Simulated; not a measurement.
# Travelling and decaying states in Mg₂C

Mg₂C in the cubic space group Fm3̄m; a = 5.423 Å. The states were computed for this cell by PBEsol. Shown are waves along the normal of the (110) plane, without any component across it: on the right those that travel, on the left how fast the others decay. Energies count from the highest filled level.

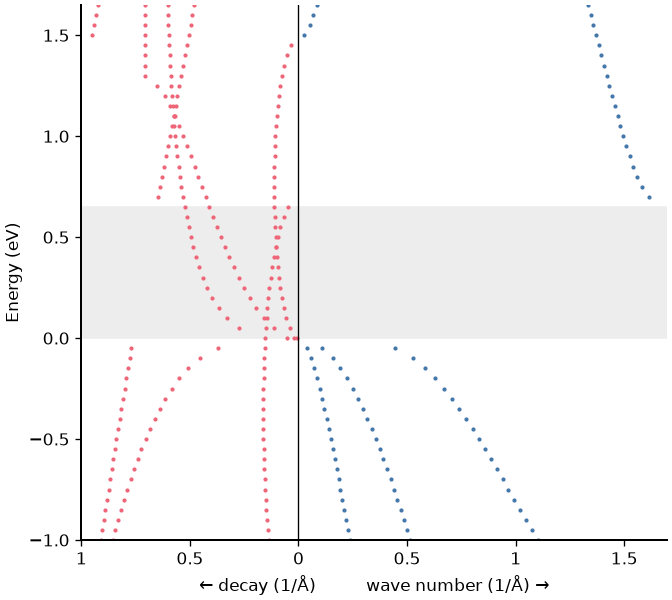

In the shaded range no wave travels along this direction; there every state dies off. The slowest one falls off by a factor e over 9.7 Å where it decays the fastest, 0.5 eV above the lower edge of that range. The chance to tunnel goes with the square of the amplitude: a layer 1.0 nm thick passes of the order of exp(−2 × 0.10 × 10) = 0.1 of the waves at that energy. PBEsol makes the gap too small as a rule, and with it the decay. The structure is taken as given: this run doesn't tell whether it is the form that the compound takes at room conditions.

The run (SCF and transmission, PBEsol, Mg2C, 3 atoms, k-mesh 12×12×12, cutoff 420 eV) took 17 s on 2 threads of Arm Neoverse V2, shared host.
